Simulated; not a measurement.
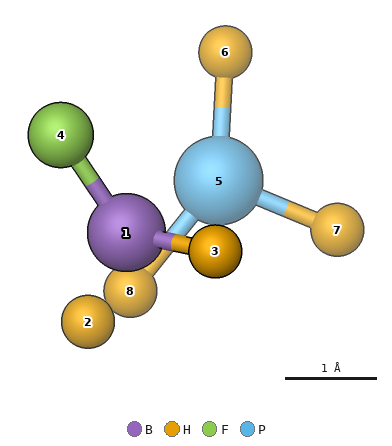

Fig. 1: The structure as given in the input (ball-and-stick view, seen at a tilt; atoms are numbered from 1 in the order of the input). Bond lengths as drawn: B–F 1.32 Å, B–H 1.19 Å and H–P 1.42 to 1.56 Å.

## BPH$_{5}$F: geometry relaxation (part 1 of 2)

BPH$_{5}$F, computed with RKS BHLYP-D4/def2-mTZVP.

The input holds or restrains some coordinates. It belongs to a series of runs on one base structure; here: pulled along the bonds that form and break, towards end B. Figures and captions count atoms from 1; the log counts them from 0 in places.

### What the program printed
```
The last accepted step is kept in [file] (removed where the run ends without a failure and the disk answers)
Engine: dft, x86_64-unknown-linux-gnu
Functional definition: BHLYP
  parameter a = 0.5
  exchange = (1 - a)*b88_x + a*exact_x
  correlation = lyp_c
745 factors; integrals over basis functions are off by at most 6.1e-4 eV
mean field evaluation 1: about -12758.2841 eV, gradient 2.7e1 eV
mean field evaluation 2: about -12758.4179 eV, gradient 3.0e1 eV
mean field evaluation 4: about -12759.6638 eV, gradient 8.9e-1 eV
mean field evaluation 8: about -12759.7588 eV, gradient 4.2e-2 eV
mean field evaluation 16: about -12759.7588 eV, gradient 2.1e-5 eV
mean field -12759.75884065 eV, -468.9124885189 hartree, gradient 2.1e-5 eV, S^2 0.000000; 0 other end points of the search recorded, 0 dependent functions left out
the calculation of the forces begins
reference -12759.75900552 eV, -468.9124945775 hartree; 17, 17 occupied and 58, 58 virtual orbitals, 745 factors
relax step   1: F+E_penalty+E_count = -12759.90174066 eV  Δ(F+E_penalty+E_count) = +0.000e0 eV  max|allowed force component| = 3.825e0 eV/Å  E_restraint = 29.67259463 eV  max|allowed force component, restraints' pulls added| = 3.053e1 eV/Å  Δτ_max = 0.0000 Å  (27 SCF iters, accepted)
  distance B 0 - P 4 = 2.2100 Å
  distance H 7 - H 1 = 0.8838 Å
  distance B 0 - H 1 = 1.5400 Å
  distance H 7 - P 4 = 1.5638 Å
these checks for a lower state are left out or cut short: starts, cluster_reference, orbital_swaps, neighbouring_geometries, increment
745 factors; integrals over basis functions are off by at most 6.3e-4 eV
mean field -12760.41238225 eV, -468.9365057293 hartree, gradient 9.6e-6 eV, S^2 0.000000; 0 other end points of the search recorded, 0 dependent functions left out
[... from here on the field's lines of each further geometry are left out, up to the last ...]
relax step   2: F+E_penalty+E_count = -12760.55328492 eV  Δ(F+E_penalty+E_count) = -6.515e-1 eV  max|allowed force component| = 5.471e0 eV/Å  E_restraint = 13.83600787 eV  max|allowed force component, restraints' pulls added| = 1.946e1 eV/Å  Δτ_max = 0.1948 Å  (37 SCF iters, accepted)
relax step   3: F+E_penalty+E_count = -12761.53339110 eV  Δ(F+E_penalty+E_count) = -9.801e-1 eV  max|allowed force component| = 4.797e0 eV/Å  E_restraint = 4.65815036 eV  max|allowed force component, restraints' pulls added| = 1.029e1 eV/Å  Δτ_max = 0.1950 Å  (36 SCF iters, accepted)
relax step   4: F+E_penalty+E_count = -12762.51295361 eV  Δ(F+E_penalty+E_count) = -9.796e-1 eV  max|allowed force component| = 3.034e0 eV/Å  E_restraint = 0.59919336 eV  max|allowed force component, restraints' pulls added| = 4.715e0 eV/Å  Δτ_max = 0.1947 Å  (28 SCF iters, accepted)
relax step   5: F+E_penalty+E_count = -12763.12273036 eV  Δ(F+E_penalty+E_count) = -6.098e-1 eV  max|allowed force component| = 1.111e0 eV/Å  E_restraint = 0.06210524 eV  max|allowed force component, restraints' pulls added| = 1.519e0 eV/Å  Δτ_max = 0.1949 Å  (30 SCF iters, accepted)
relax step   6: F+E_penalty+E_count = -12763.40566576 eV  Δ(F+E_penalty+E_count) = -2.829e-1 eV  max|allowed force component| = 1.114e0 eV/Å  E_restraint = 0.04353929 eV  max|allowed force component, restraints' pulls added| = 9.421e-1 eV/Å  Δτ_max = 0.1997 Å  (29 SCF iters, accepted)
relax step   7: F+E_penalty+E_count = -12763.43126770 eV  Δ(F+E_penalty+E_count) = -2.560e-2 eV  max|allowed force component| = 1.741e0 eV/Å  E_restraint = 0.07526706 eV  max|allowed force component, restraints' pulls added| = 1.617e0 eV/Å  Δτ_max = 0.1999 Å  (29 SCF iters, rejected (line search))
relax step   8: F+E_penalty+E_count = -12763.51069297 eV  Δ(F+E_penalty+E_count) = -1.050e-1 eV  max|allowed force component| = 1.207e0 eV/Å  E_restraint = 0.03661216 eV  max|allowed force component, restraints' pulls added| = 5.255e-1 eV/Å  Δτ_max = 0.0974 Å  (31 SCF iters, accepted)
relax step   9: F+E_penalty+E_count = -12763.53115915 eV  Δ(F+E_penalty+E_count) = -2.047e-2 eV  max|allowed force component| = 1.240e0 eV/Å  E_restraint = 0.03706032 eV  max|allowed force component, restraints' pulls added| = 2.265e-1 eV/Å  Δτ_max = 0.1000 Å  (29 SCF iters, accepted)
relax step  10: F+E_penalty+E_count = -12763.54265566 eV  Δ(F+E_penalty+E_count) = -1.150e-2 eV  max|allowed force component| = 1.071e0 eV/Å  E_restraint = 0.04382649 eV  max|allowed force component, restraints' pulls added| = 5.288e-1 eV/Å  Δτ_max = 0.0839 Å  (29 SCF iters, accepted)
relax step  11: F+E_penalty+E_count = -12763.54868207 eV  Δ(F+E_penalty+E_count) = -6.026e-3 eV  max|allowed force component| = 9.491e-1 eV/Å  E_restraint = 0.04800341 eV  max|allowed force component, restraints' pulls added| = 7.753e-1 eV/Å  Δτ_max = 0.0641 Å  (30 SCF iters, accepted)
relax step  12: F+E_penalty+E_count = -12763.53166401 eV  Δ(F+E_penalty+E_count) = +1.702e-2 eV  max|allowed force component| = 1.397e0 eV/Å  E_restraint = 0.03237131 eV  max|allowed force component, restraints' pulls added| = 1.468e-1 eV/Å  Δτ_max = 0.1499 Å  (28 SCF iters, rejected (line search))
relax step  13: F+E_penalty+E_count = -12763.54354068 eV  Δ(F+E_penalty+E_count) = +5.141e-3 eV  max|allowed force component| = 1.231e0 eV/Å  E_restraint = 0.03696389 eV  max|allowed force component, restraints' pulls added| = 2.558e-1 eV/Å  Δτ_max = 0.0724 Å  (29 SCF iters, accepted)
the calculation of the forces begins
reference -12763.40492548 eV, -469.0464796646 hartree; 17, 17 occupied and 58, 58 virtual orbitals, 745 factors
relax step  14: F+E_penalty+E_count = -12763.54166225 eV  Δ(F+E_penalty+E_count) = +1.878e-3 eV  max|allowed force component| = 1.391e0 eV/Å  E_restraint = 0.03198359 eV  max|allowed force component, restraints' pulls added| = 7.751e-2 eV/Å  Δτ_max = 0.0420 Å  (30 SCF iters, accepted)
  distance B 0 - P 4 = 1.9125 Å
  distance H 7 - H 1 = 0.7043 Å
  distance B 0 - H 1 = 2.3969 Å
  distance H 7 - P 4 = 2.6310 Å
745 factors; integrals over basis functions are off by at most 7.8e-4 eV
mean field evaluation 128: about -12763.4048 eV, gradient 3.3e-5 eV
```

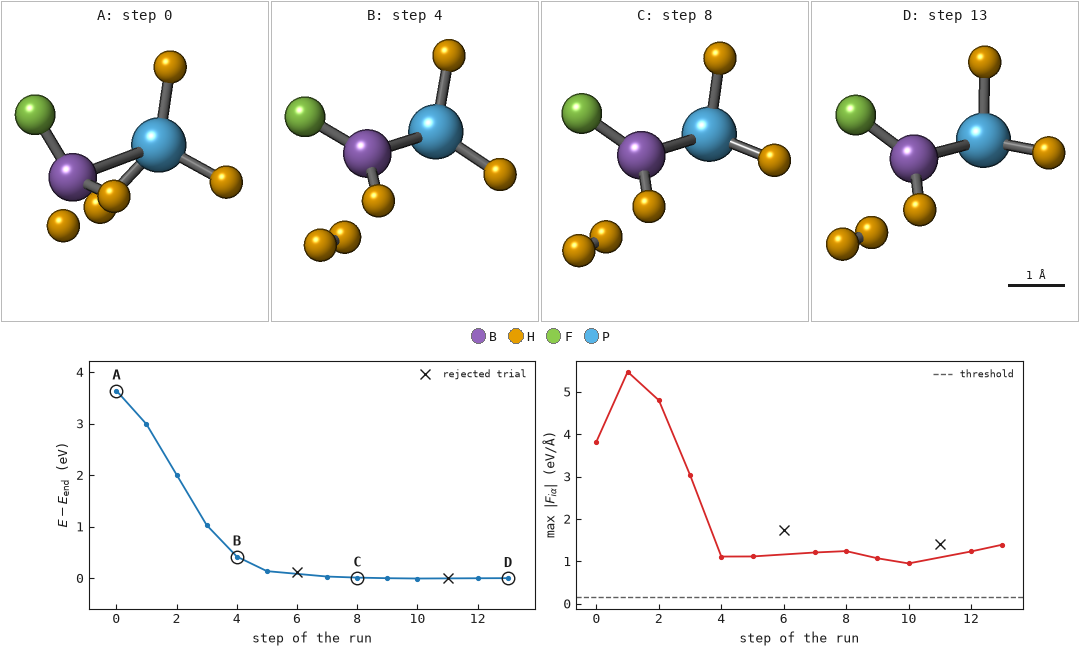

Fig. 2: Frames of the restrained relaxation (ball-and-stick view, seen at a tilt) above the curves, on which the letters mark them (the first geometry is step 0 here and step 1 in the log).

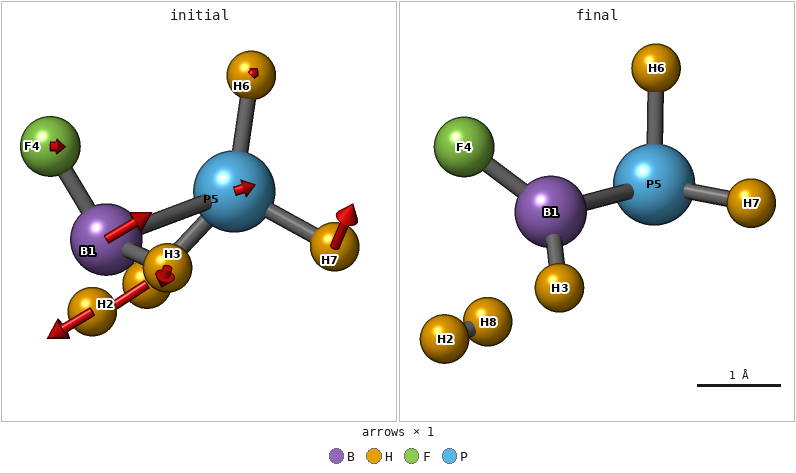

Fig. 3: Before (left) and after (right) the restrained relaxation, at one scale (ball-and-stick view, seen at a tilt). The red arrows give the displacements, at true length. After 13 geometry steps the energy has fallen by 3.640 eV. The largest force component goes from 3.8 to 1.4 eV/Å. The line search rejected the trial steps at points 6, 11 (counted from 0) and went back. H8 moves most after the best rigid fit: 0.83 Å. Largest moves by element: H 0.83 Å, B 0.66 Å, P 0.28 Å, F 0.19 Å. Distances before and after: P5–H8 1.564 → 2.631 Å, B1–P5 2.210 → 1.913 Å, H2–H8 0.884 → 0.704 Å, P5–H6 1.420 → 1.408 Å. Bonds break: P5–H8 (1.56 → 2.63 Å). Among the angles that change: H3–B1–P5 97.0° → 122.4°, F4–B1–P5 101.2° → 119.9°, H6–P5–H7 109.4° → 96.9°. (Atoms are counted from 1 in the order of the input.)

```
mean field -12763.40475506 eV, -469.0464734021 hartree, gradient 9.6e-6 eV, S^2 0.000000; 1 other end points of the search recorded, 0 dependent functions left out
the calculation of the forces begins
reference -12763.40492548 eV, -469.0464796646 hartree; 17, 17 occupied and 58, 58 virtual orbitals, 745 factors
Total energy: -12763.54183267 eV, -469.0515109111 hartree
Atom 0 at     0.128129    -0.598611    -0.194306 Å, force     0.099397     0.013371    -0.247068 eV/Å
Atom 1 at    -0.156625     0.497016     1.918395 Å, force    -0.106827     1.390838    -0.108259 eV/Å
Atom 2 at     1.085172     0.095788    -0.281770 Å, force    -0.046383    -0.059327     0.015993 eV/Å
Atom 3 at    -1.018994    -0.115835    -0.623882 Å, force    -0.029702     0.022149     0.000239 eV/Å
Atom 4 at     0.193173    -2.340771     0.592135 Å, force     0.059591    -0.356533    -0.144838 eV/Å
Atom 5 at    -0.705611    -2.991379    -0.274970 Å, force    -0.004399     0.006831     0.010645 eV/Å
Atom 6 at     1.376406    -2.779810    -0.031870 Å, force    -0.001776     0.011255    -0.003418 eV/Å
Atom 7 at    -0.117249    -0.188798     2.073568 Å, force     0.030099    -1.028582     0.476707 eV/Å
Dipole moment:     0.171669    -0.060475    -0.067580 e Å
```

### Trajectory as extended XYZ (Å, eV, eV/Å), 13 of the 14 frames kept, from step=1 to step=14
```
8
Properties=species:S:1:pos:R:3:forces:R:3 step=1 energy=-12759.90174
B     0.0000    0.0000    0.0000    1.1090  -3.8254   0.3098
H     0.0000    0.0000    1.5400    0.0687   3.5247  -1.1115
H     1.0305    0.0000   -0.5950   -0.0159   1.5521   0.6673
F    -1.1431    0.0000   -0.6600   -0.7539   1.3437   0.4949
P     0.0924   -2.0952    0.6969    0.7151  -1.4045  -0.9348
H    -0.6759   -2.9172   -0.1694    0.2924  -0.1337   0.4878
H     1.4420   -2.5368    0.6936   -0.4959  -0.1950  -0.3763
H     0.0385   -0.8732    1.6712   -0.9195  -0.8618   0.4628
8
Properties=species:S:1:pos:R:3:forces:R:3 step=2 energy=-12760.55328
B     0.0143   -0.1178   -0.1106   -0.2331  -5.4711  -0.8859
H     0.0017    0.0298    1.7038    0.1621   2.1910   0.3125
H     1.0434    0.0167   -0.6055    0.6580   2.0651   0.2642
F    -1.1634    0.0148   -0.6707   -0.0652   1.4942   0.6562
P     0.1080   -2.1597    0.5653   -0.1545   1.5684   1.7052
H    -0.6861   -2.9384   -0.1841   -0.1175  -1.3428  -1.4500
H     1.4457   -2.5453    0.6858    0.0817  -0.4696  -0.9289
H     0.0207   -0.7225    1.7933   -0.3315  -0.0353   0.3267
8
Properties=species:S:1:pos:R:3:forces:R:3 step=3 energy=-12761.53339
B     0.0184   -0.2725   -0.2292   -0.1876  -4.7974  -0.9752
H     0.0011    0.0715    1.8367    0.0516   4.2676   0.2834
H     1.0554    0.0465   -0.6055    0.4563   1.7445   0.2530
F    -1.1701    0.0360   -0.6667    0.0765   1.0499   0.3814
P     0.1089   -2.2009    0.4699    0.5387   3.0636   2.3748
H    -0.6904   -2.9628   -0.2167   -0.8456  -2.0877  -2.1504
H     1.4488   -2.5518    0.6700   -0.0588  -0.4860  -0.9722
H     0.0121   -0.5885    1.9188   -0.0312  -2.7545   0.8053
8
Properties=species:S:1:pos:R:3:forces:R:3 step=4 energy=-12762.51295
B     0.0207   -0.4351   -0.3362    0.3756  -1.7997  -0.7100
H     0.0003    0.1736    1.9241    0.0146   3.0336  -0.0962
H     1.0616    0.0846   -0.5862   -0.5001   0.6074   0.3465
F    -1.1654    0.0518   -0.6517    0.5467   0.0948   0.1863
P     0.1198   -2.2285    0.3868    0.0527   2.5621   1.7524
H    -0.7091   -3.0181   -0.2749   -0.4754  -1.7268  -1.3762
H     1.4483   -2.5658    0.6414   -0.0110  -0.5793  -0.9337
H     0.0082   -0.4850    2.0739   -0.0030  -2.1922   0.8309
```

Run time: the BHLYP-D4/def2-mTZVP relaxation behind this (8 atoms in its input) needed 72 s on one thread of Intel Xeon Platinum 8175M (Skylake/Cascade Lake), with a peak memory of 0.15 GiB. The command was `dft run input.yaml --threads 1 --pin off --max-ram 2048MiB --backend cpu --events-out ev --progress --plain --runs-dir out`. The host was shared, and the program was a development build.
